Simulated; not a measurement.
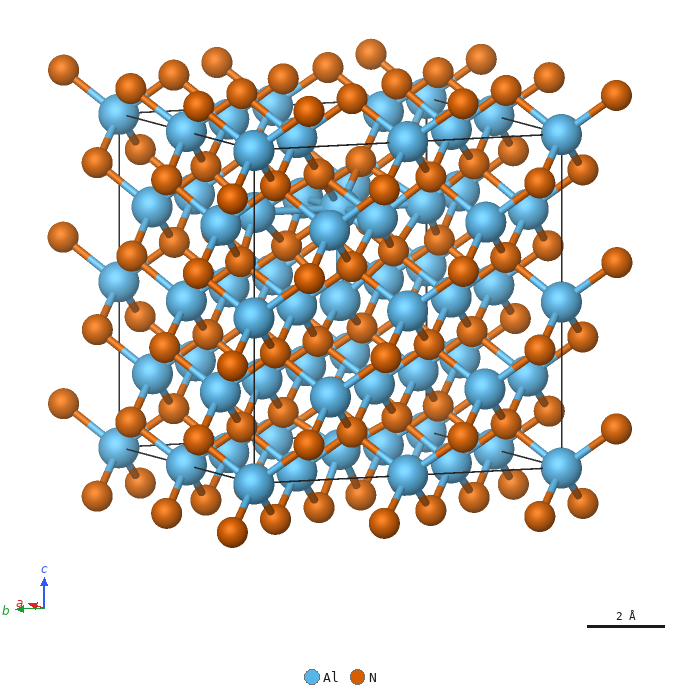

Figure 1. The structure as given in the input (ball-and-stick view of the cell of the calculation, seen at an oblique angle; bonded neighbours outside the cell are drawn too). Near neighbours in the crystal (not all of them lie inside the picture): Al has 4 N at 1.88 to 1.98 Å; Al has 1 Al at 2.42 to 2.43 Å and 4 N at 1.83 to 2.03 Å; Al has 6 Al at 2.42 to 2.43 Å and 4 N at 1.83 Å; N has 4 Al at 1.83 to 1.91 Å; N has 5 Al at 1.83 to 2.03 Å.

# Run report: Al33N32, single-point calculation (part 1 of 2)

The run: single-point calculation of Al33N32 (defect cell, 65 atoms in the cell). Method and program: DFT, HSE06, PAW, plane waves (unnamed code).

**Log**
```
Pseudopotentials: kind: paw
Functional definition: HSE06
  parameter a = 0.25
  parameter omega = 0.11/bohr
  exchange = pbe_x - a*pbe_x_sr(omega) + a*exact_x_sr(omega)
  correlation = pbe_c
Crystal: 65 atoms, lattice volume = 671.173 Å³
Basis set: ecut = 420 eV, 13205 PW (Γ), exchange–correlation on 120×120×120 points (8 copies of the dense FFT grid, shifted against one another)
Bands: 195, of which v1, the nominal top of the filled ones, is band 130 counted from 1 (129 counted from 0)
Symmetry: 1 space group operations
k-points: 1
Non-local potential: Al, projectors of the file, l = 0: 2, l = 1: 2, l = 2: 1
Non-local potential: N, projectors of the file, l = 0: 2, l = 1: 2, l = 2: 1
PAW form: soft (Blöchl's): semilocal exchange-correlation on the pseudo side does not see the compensation charge
PAW frozen core: Al, regenerated for the run's functional, and the local potential with it (the file was generated under x = pbe(κ = 0.804, μ = 0.2195149727645171), c = pbe(β = 0.06672455060314922))
PAW frozen core: N, regenerated for the run's functional, and the local potential with it (the file was generated under x = pbe(κ = 0.804, μ = 0.2195149727645171), c = pbe(β = 0.06672455060314922))
PAW one-centre angular grid: Al, 110 points (default); XC on 64 Gauss nodes
PAW one-centre angular grid: N, 110 points (default); XC on 64 Gauss nodes
Initial density: superposition of atomic densities (chi_scale 0.1, normalization cell, long waves kept (reshape's long-wave potential 0.10 eV rms))
Starting moments: Σ|m| = 1 μB on 4 of 65 sites
Initial wavefunctions: pseudopotential atomic-orbital guess
Functional: x = pbe(κ = 0.804, μ = 0.2195149727645171), c = pbe(β = 0.06672455060314922), warm-up for x = pbe(κ = 0.804, μ = 0.2195149727645171) + 0.25 (exact − pbe) at short range (hse, ω = 0.20786987370883472 Å⁻¹), c = pbe(β = 0.06672455060314922); HSE06 as pw.x's `hse` composes it (authors' and Libxc's form: `xc: wpbeh`)
iter 1 solved again at ethr=6.02e-2 eV; its pass at ethr=1.00e-1 eV (dr2=1.56e2 eV) is discarded
SCF iter   1: F=—  HF=-30147.481193 eV  |F-HF|=—  |Δ(HF+E_count)|=         —  Δρ=6.94e-2 (↑6.87e-2 ↓6.94e-2)  dr2=1.56e2  dr2_m=4.23e-2  M=0.915 μB ∫|m|=0.939 μB  β_m=0.30  ethr=6.02e-2  ⟨swp⟩=2.0  Hψ=2270  notcnv=0
preconditioner: auto → none  [insulator: Δε(μ)=0.026 eV  Ē_g=14.306 eV  σ=0.010 eV  W_gap=0.57  n_scr=146 (ndim 8)  ℏωp=23.1 eV  f_vac=0.000  D(μ)=41.76/eV (n_scr^D=436)]
iter 2 solved again at ethr=4.98e-3 eV; its pass at ethr=6.02e-2 eV (dr2=1.29e1 eV) is discarded
SCF iter   2: F=—  HF=-30105.286637 eV  |F-HF|=—  |Δ(HF+E_count)|=    4.22e1  Δρ=2.21e-2 (↑2.11e-2 ↓2.21e-2)  dr2=1.06e1  dr2_m=3.79e-2  M=2.388 μB ∫|m|=2.388 μB  β_m=0.30  ethr=4.98e-3  ⟨swp⟩=7.0  Hψ=1945  notcnv=0
eigensolver tolerance schedule: the retry pair's looser diagonalisation over-reported the residual by 0.22 of it (diagonalisation noise at 0.24 of the residual, at the tolerance the schedule requests for it); recorded, not acted on — ethr = c·dr2/N_el stays at c = 1.0e-1
SCF iter   3: F=—  HF=-30103.429449 eV  |F-HF|=—  |Δ(HF+E_count)|=    1.86e0  Δρ=1.52e-2 (↑1.44e-2 ↓1.52e-2)  dr2=2.72e0  dr2_m=3.13e-2  M=2.904 μB ∫|m|=2.905 μB  β_m=0.30  ethr=4.08e-3  ⟨swp⟩=3.0  Hψ=790  notcnv=0
SCF iter   4: F=—  HF=-30103.194055 eV  |F-HF|=—  |Δ(HF+E_count)|=   2.35e-1  Δρ=4.03e-3 (↑3.63e-3 ↓4.03e-3)  dr2=2.97e-1  dr2_m=1.99e-2  M=2.999 μB ∫|m|=3.000 μB  β_m=0.30  ethr=1.05e-3  ⟨swp⟩=8.0  Hψ=918  notcnv=0  defer=2
SCF iter   5: F=—  HF=-30103.214271 eV  |F-HF|=—  |Δ(HF+E_count)|=   2.02e-2  Δρ=1.99e-3 (↑1.99e-3 ↓1.73e-3)  dr2=2.86e-2  dr2_m=1.23e-2  M=3.000 μB ∫|m|=3.005 μB  β_m=0.30  ethr=1.15e-4  ⟨swp⟩=9.0  Hψ=1148  notcnv=0  defer=2
SCF iter   6: F=—  HF=-30103.238908 eV  |F-HF|=—  |Δ(HF+E_count)|=   2.46e-2  Δρ=1.22e-3 (↑1.22e-3 ↓1.13e-3)  dr2=1.94e-3  dr2_m=7.38e-3  M=3.000 μB ∫|m|=3.011 μB  β_m=0.30  ethr=1.10e-5  ⟨swp⟩=7.0  Hψ=1082  notcnv=0  defer=1
Mixer restart at iter 6: flushing history
spin-set hold released at iteration 6 (site moments contracting): the magnetisation degrees of freedom join the quasi-Newton model from the next iteration; the mixer history was flushed
SCF iter   7: F=—  HF=-30103.256305 eV  |F-HF|=—  |Δ(HF+E_count)|=   1.74e-2  Δρ=9.27e-4 (↑9.27e-4 ↓8.73e-4)  dr2=7.92e-4  dr2_m=4.46e-3  M=3.000 μB ∫|m|=3.021 μB  β_m=0.65  ethr=7.50e-7  ⟨swp⟩=7.0  Hψ=1143  notcnv=0  defer=3
SCF iter   8: F=—  HF=-30103.281635 eV  |F-HF|=—  |Δ(HF+E_count)|=   2.53e-2  Δρ=2.95e-4 (↑2.95e-4 ↓1.78e-4)  dr2=9.75e-4  dr2_m=2.39e-4  M=3.000 μB ∫|m|=3.102 μB  β_m=0.59  ethr=3.06e-7  ⟨swp⟩=8.0  Hψ=1541  notcnv=0  defer=2
SCF iter   9: F=—  HF=-30103.281858 eV  |F-HF|=—  |Δ(HF+E_count)|=   2.23e-4  Δρ=1.34e-4 (↑1.29e-4 ↓1.34e-4)  dr2=2.31e-4  dr2_m=9.36e-5  M=3.000 μB ∫|m|=3.120 μB  β_m=0.63  ethr=3.06e-7  ⟨swp⟩=6.0  Hψ=979  notcnv=0  defer=2
SCF iter  10: F=—  HF=-30103.281966 eV  |F-HF|=—  |Δ(HF+E_count)|=   1.08e-4  Δρ=9.66e-5 (↑7.60e-5 ↓9.66e-5)  dr2=3.02e-4  dr2_m=2.04e-5  M=3.000 μB ∫|m|=3.133 μB  β_m=0.51  ethr=8.92e-8  ⟨swp⟩=5.5  Hψ=930  notcnv=0  defer=2
SCF iter  11: F=—  HF=-30103.281917 eV  |F-HF|=—  |Δ(HF+E_count)|=   4.93e-5  Δρ=3.88e-5 (↑2.83e-5 ↓3.88e-5)  dr2=2.77e-5  dr2_m=3.99e-6  M=3.000 μB ∫|m|=3.138 μB  β_m=0.57  ethr=8.92e-8  ⟨swp⟩=2.5  Hψ=667  notcnv=0
SCF iter  12: F=-30103.281913 eV  HF=-30103.281917 eV  |F-HF|=3.20e-6  |Δ(HF+E_count)|=   6.83e-8  Δρ=1.33e-5 (↑1.26e-5 ↓1.33e-5)  dr2=4.31e-6  dr2_m=4.53e-7  M=3.000 μB ∫|m|=3.140 μB  ethr=1.07e-8  ⟨swp⟩=4.0  Hψ=830  notcnv=0
SCF 1 stopped early in 12 iterations: F = -30103.281913 eV  dr2 = 4.31e-6
  greatest PAW one-centre occupation: 0.793 electrons in one spin orbital (limit 2), on the N atom at site 64 (counted from 0), in its partial waves of l = 0
Initial density: handed on by an earlier stage of this run
Starting moments: Σ|m| = 1 μB on 4 of 65 sites; this step starts from the density that it was given
Initial wavefunctions: those handed on with the density
Functional: x = pbe(κ = 0.804, μ = 0.2195149727645171) + 0.25 (exact − pbe) at short range (hse, ω = 0.20786987370883472 Å⁻¹), c = pbe(β = 0.06672455060314922); HSE06 as pw.x's `hse` composes it (authors' and Libxc's form: `xc: wpbeh`)
Exchange kernel: α = 0.2500, screened, ω = 0.2079 Å⁻¹, Wigner–Seitz truncation, v(0) = 833.9805 eV·Å³, q-mesh 1×1×1, nearest image of the exchange supercell L = 8.76 Å, pair-density grid 45×45×45, without the augmentation charges, whose exchange is taken in its separable form (sized by the pseudopotential files, 60×60×60 at the most)
Frozen-core exchange: fock
SCF iter   1: F=—  HF=-30117.830147 eV  |F-HF|=—  |Δ(HF+E_count)|=         —  Δρ=3.23e-3 (↑3.23e-3 ↓3.15e-3)  dr2=1.38e-1  dr2_m=1.01e-4  M=3.000 μB ∫|m|=3.194 μB  β_m=0.30  ethr=1.66e-8  ⟨swp⟩=18.0  Hψ=3285  notcnv=0
preconditioner: auto → none  [insulator: Δε(μ)=0.677 eV  Ē_g=15.190 eV  σ=0.010 eV  W_gap=1.00  n_scr=146 (ndim 8)  ℏωp=23.1 eV  f_vac=0.000  D(μ)=0.00/eV (n_scr^D=0)]
SCF iter   2: F=—  HF=-30117.885403 eV  |F-HF|=—  |Δ(HF+E_count)|=   5.53e-2  Δρ=2.43e-3 (↑2.43e-3 ↓2.36e-3)  dr2=7.37e-2  dr2_m=1.38e-4  M=3.000 μB ∫|m|=3.213 μB  β_m=0.54  ethr=1.66e-8  ⟨swp⟩=8.0  Hψ=1848  notcnv=0
SCF iter   3: F=—  HF=-30117.854345 eV  |F-HF|=—  |Δ(HF+E_count)|=   3.11e-2  Δρ=4.85e-4 (↑4.85e-4 ↓3.71e-4)  dr2=1.47e-2  dr2_m=4.24e-5  M=3.000 μB ∫|m|=3.243 μB  β_m=0.51  ethr=1.66e-8  ⟨swp⟩=7.0  Hψ=1851  notcnv=0  defer=4
SCF iter   4: F=—  HF=-30117.851061 eV  |F-HF|=—  |Δ(HF+E_count)|=   3.28e-3  Δρ=1.73e-4 (↑1.73e-4 ↓1.48e-4)  dr2=2.03e-3  dr2_m=1.62e-5  M=3.000 μB ∫|m|=3.247 μB  β_m=0.48  ethr=1.66e-8  ⟨swp⟩=7.0  Hψ=1726  notcnv=0  defer=1
SCF iter   5: F=—  HF=-30117.850503 eV  |F-HF|=—  |Δ(HF+E_count)|=   5.58e-4  Δρ=4.86e-5 (↑4.15e-5 ↓4.86e-5)  dr2=5.29e-5  dr2_m=5.56e-6  M=3.000 μB ∫|m|=3.248 μB  β_m=0.50  ethr=1.66e-8  ⟨swp⟩=6.0  Hψ=1178  notcnv=0
SCF iter   6: F=-30117.850497 eV  HF=-30117.850500 eV  |F-HF|=3.28e-6  |Δ(HF+E_count)|=   2.95e-6  Δρ=3.30e-5 (↑2.00e-5 ↓3.30e-5)  dr2=8.21e-6  dr2_m=2.23e-6  M=3.000 μB ∫|m|=3.250 μB  ethr=1.66e-8  ⟨swp⟩=5.5  Hψ=816  notcnv=0  defer=4
SCF 2 stopped early in 6 iterations: F = -30117.850497 eV  dr2 = 8.21e-6
  Residual-converged pass: ⟨swp⟩=3.5  Hψ=909  notcnv=0  max |occ|·‖R‖ = 6.2e-6 eV (tolerance 6.7e-6 eV)  dr2=8.58e-6  dr2_m=2.25e-6  dr2_onsite=9.80e-7  max |Δocc| = 3.2e-21
hybrid outer 1: dexx = +9.179e-2 eV, tail = 6.84e-5 eV
SCF iter   1: F=—  HF=-30117.850213 eV  |F-HF|=—  |Δ(HF+E_count)|=         —  Δρ=2.09e-5 (↑2.09e-5 ↓1.30e-5)  dr2=7.12e-6  dr2_m=4.32e-7  M=3.000 μB ∫|m|=3.251 μB  β_m=0.30  ethr=1.32e-7  ⟨swp⟩=9.0  Hψ=1068  notcnv=0
preconditioner: auto → none  [insulator: Δε(μ)=0.700 eV  Ē_g=15.192 eV  σ=0.010 eV  W_gap=1.00  n_scr=146 (ndim 8)  ℏωp=23.1 eV  f_vac=0.000  D(μ)=0.00/eV (n_scr^D=0)]
SCF iter   2: F=—  HF=-30117.850214 eV  |F-HF|=—  |Δ(HF+E_count)|=   2.08e-7  Δρ=1.53e-5 (↑1.53e-5 ↓9.16e-6)  dr2=2.49e-6  dr2_m=3.33e-7  M=3.000 μB ∫|m|=3.252 μB  β_m=0.44  ethr=2.64e-9  ⟨swp⟩=4.0  Hψ=881  notcnv=0  defer=8
SCF iter   3: F=—  HF=-30117.850214 eV  |F-HF|=—  |Δ(HF+E_count)|=   1.38e-7  Δρ=8.93e-6 (↑4.84e-6 ↓8.93e-6)  dr2=7.76e-7  dr2_m=1.12e-7  M=3.000 μB ∫|m|=3.252 μB  β_m=0.41  ethr=9.57e-10  ⟨swp⟩=7.0  Hψ=951  notcnv=0  defer=2
SCF iter   4: F=—  HF=-30117.850213 eV  |F-HF|=—  |Δ(HF+E_count)|=   2.29e-7  Δρ=5.57e-6 (↑3.42e-6 ↓5.57e-6)  dr2=1.35e-7  dr2_m=7.51e-8  M=3.000 μB ∫|m|=3.252 μB  β_m=0.70  ethr=2.80e-10  ⟨swp⟩=4.0  Hψ=697  notcnv=0  defer=14
SCF iter   5: F=—  HF=-30117.850214 eV  |F-HF|=—  |Δ(HF+E_count)|=   1.25e-7  Δρ=3.27e-6 (↑3.27e-6 ↓2.16e-6)  dr2=2.12e-7  dr2_m=1.12e-8  M=3.000 μB ∫|m|=3.253 μB  β_m=0.60  ethr=5.14e-11  ⟨swp⟩=6.5  Hψ=1272  notcnv=0  defer=7
SCF iter   6: F=—  HF=-30117.850214 eV  |F-HF|=—  |Δ(HF+E_count)|=   5.26e-8  Δρ=1.57e-6 (↑1.57e-6 ↓9.62e-7)  dr2=4.27e-8  dr2_m=1.95e-9  M=3.000 μB ∫|m|=3.253 μB  β_m=0.56  ethr=5.14e-11  ⟨swp⟩=4.0  Hψ=739  notcnv=0  defer=8
SCF iter   7: F=—  HF=-30117.850214 eV  |F-HF|=—  |Δ(HF+E_count)|=   1.26e-8  Δρ=3.57e-7 (↑3.42e-7 ↓3.57e-7)  dr2=1.78e-9  dr2_m=3.90e-10  M=3.000 μB ∫|m|=3.253 μB  β_m=0.62  ethr=1.63e-11  ⟨swp⟩=7.5  Hψ=914  notcnv=0  defer=4
SCF iter   8: F=—  HF=-30117.850214 eV  |F-HF|=—  |Δ(HF+E_count)|=  5.24e-10  Δρ=2.14e-7 (↑2.13e-7 ↓2.14e-7)  dr2=1.68e-9  dr2_m=6.41e-11  M=3.000 μB ∫|m|=3.253 μB  β_m=0.53  ethr=1.69e-12 (applied; sched 1.00e-12)  ⟨swp⟩=5.0  Hψ=794  notcnv=0
SCF iter   9: F=-30117.850214 eV  HF=-30117.850214 eV  |F-HF|=1.09e-10  |Δ(HF+E_count)|=  4.80e-10  Δρ=7.39e-8 (↑6.79e-8 ↓7.39e-8)  dr2=1.36e-10  dr2_m=8.70e-12  M=3.000 μB ∫|m|=3.253 μB  ethr=1.39e-12 (applied; sched 1.00e-12)  ⟨swp⟩=6.0  Hψ=659  notcnv=0
SCF 3 converged in 9 iterations: F = -30117.850214 eV  dr2 = 1.36e-10
  Residual-converged pass: ⟨swp⟩=3.0  Hψ=690  notcnv=0  max |occ|·‖R‖ = 2.6e-7 eV (tolerance 2.7e-7 eV)  dr2=1.27e-10  dr2_m=1.08e-11  dr2_onsite=4.99e-12  max |Δocc| = 1.5e-24
```

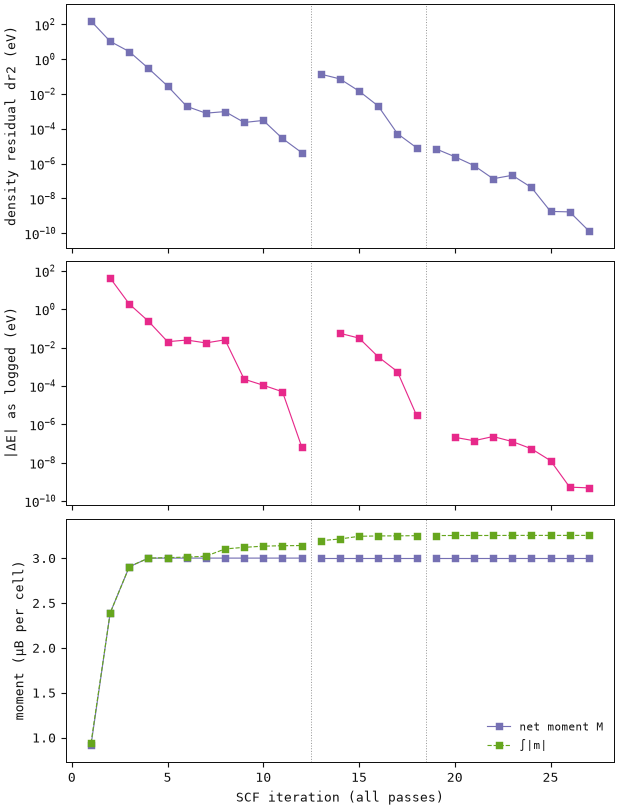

Figure 2. Convergence of the self-consistent field: density residual dr2, size of the energy change and magnetic moment against the SCF iteration. The run starts with a semilocal functional; after that each stretch between dotted lines is one SCF of the hybrid functional between two exact rebuilds of the exchange operator by the outer loop. Early passes are stopped at a loose threshold. The passes take 12, 6 and 9 iterations. The net moment goes from 0.9 to 3.0 μB per cell.

```
hybrid outer 2: dexx = +1.435e-6 eV, tail = 4.69e-9 eV, Δε = 9.63e-4 eV (about 9.38e-6 eV left of the loop's levels), ΔF = 1.20e-3 eV/Å (tail 6.75e-5)
WARN: the filled states extend beyond the cell (their overlap across the Brillouin zone is 0.155, against 0 in a metal and nearly 1 for localised states). With one k-point a hybrid's gap, moments and forces can then be wrong. Use a denser k-mesh, or a larger cell for a defect
NSCF: frozen V_eff on 1 k-points
this state was not tested for a lower state beside it, because the functional holds exact exchange (a hybrid, or Hartree-Fock), whose exchange loop this test does not read (fock_operator); the stability check (scf.self_checks: high) cannot read this state: a pseudopotential is PAW: the check reads norm-conserving sets alone
hybrid SCF converged: 2 outer / 15 inner (+12 warm-up), last move |dexx| = 1.43e-6 eV, tail = 4.69e-9 eV
Magnetization: 3.0000 μB (131.0000 up, 128.0000 down)
Absolute magnetization: 3.2600 μB (∫|ρ↑−ρ↓|, with the PAW one-centre terms)
Spin contamination: 0.0131 ħ² per cell (⟨S²⟩ above its minimum at these occupations)
Per-site moments (μB) at R_I (Å): [(0.004702393859093394, 0.778259788740916), (0.003985373875871877, 0.7777316336746309), (0.005696650768111617, 0.7745599700340287), (0.005573972151493429, 0.7736996913181071), (0.005695444458633131, 0.7745472511090239), (0.005574678201262991, 0.77370962883446), (0.010477096592116522, 0.7534073922212564), (0.010230988047305014, 0.7532984019599207), (0.0058841777687
Free energy (F): -30117.850214 eV
Harris-Foulkes:  -30117.850214 eV  (|F-HF|=1.09e-10)
Internal energy: -30117.850214 eV  (E = F + TS)
E sigma→0 (E₀):  -30117.850214 eV
Fermi energy:    11.192661 eV
--- Per-component energies (eV) ---
  E_band       = 161.177311
  E_kinetic    = 5159.240222
  E_local      = -7097.548587  (includes V_loc(G=0)·N_el)
  E_nonlocal   = 1748.737597
  E_hartree    = 2480.564302
  E_xc         = -2679.825476
  E_vxc        = -2811.156084  (∫ρ·V_xc dr)
  E_exx        = -576.540650  (= α·E_x^exact, valence–valence)
  E_paw        = -19572.554937  (= ΣΔE_a)
  E_vpaw       = -646.146377  (= ΣTr[D̂ρ^β])
  E_aug_tail   = 0.003084  (compensation charges beyond the density's cutoff)
  E_ewald      = -9577.737084
  E_core_change = -2.188680  (= ΣΔE_core)
  E_smearing   = -0.000000  (= −TS)
  E_closure    = -0.000007  (closes the sum)
  Σ components = -30117.850214   (vs F -30117.850214, Δ=3.64e-12)
```

Timing: the HSE06 single point behind this (65 atoms in its input) took 1.7 min of wall time on 8 threads of Intel Xeon 6975P-C. Command: `dft run in.yaml --threads 8 --pin off --max-ram 13300MiB --runs-dir r --events-out ev --progress --plain`. The host was shared, and the unnamed code was a development build.
